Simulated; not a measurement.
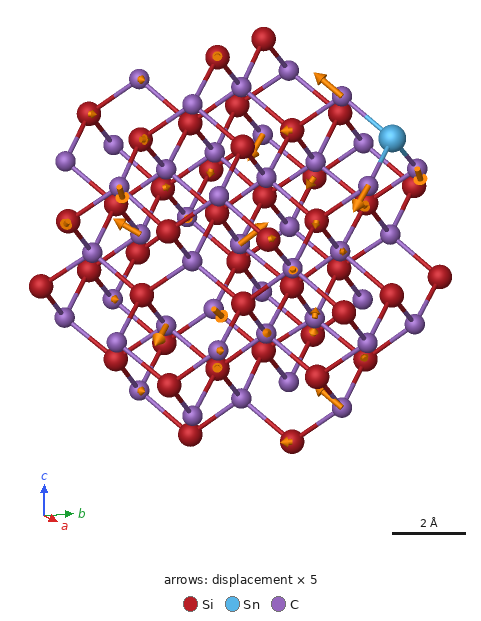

This is a relaxation of a defect cell of composition Si30SnC32. The starting structure is drawn; orange arrows show the displacements, 5 times their true length.

Style: ball-and-stick. Shown: the atoms within 5.8 Å of the atom that moves most (axes of the cell of the calculation (origin shifted)), slightly off an axis.

The calculation used DFT, PBEsol, PAW, plane waves. Settings: plane-wave cutoff 420 eV; k-point mesh 1 × 1 × 1; mesh shifted by (0.25, 0.25, 0.25); collinear spin; atoms relaxed in a fixed cell; force threshold 0.03 eV/Å; at most 80 steps.

Atoms of which element are displaced furthest, and by how much?

Answer. Carbon: up to 0.21 Å, against 0.09 Å for silicon.

What happened in the run?

Answer. The energy falls by 3.507 eV per cell of the calculation in 3 accepted moves (4 points after the start). The largest force component goes from 4.3 to 0.022 eV/Å. The line search rejected the trial step at point 3 of the run. The largest moves, 0.21 Å, are those of C atoms. By element the largest moves are C 0.21 Å, Si 0.09 Å, Sn 0.03 Å. The cell stays as it was. Some distances before and after: C–Sn 1.866 → 2.081 Å, C–Sn 1.888 → 2.081 Å, C–Sn 1.925 → 2.082 Å, C–Si 1.926 → 1.836 Å. Among the angles between lasting bonds that change: C–Si–C 111.4° → 103.3°, C–Si–C 110.9° → 103.6°, Si–C–Si 107.4° → 114.6°. The program noted that the starting moments weren't kept. Cost: 48 s on 7 threads of Arm Neoverse-V2, peak memory 1.8 GiB.
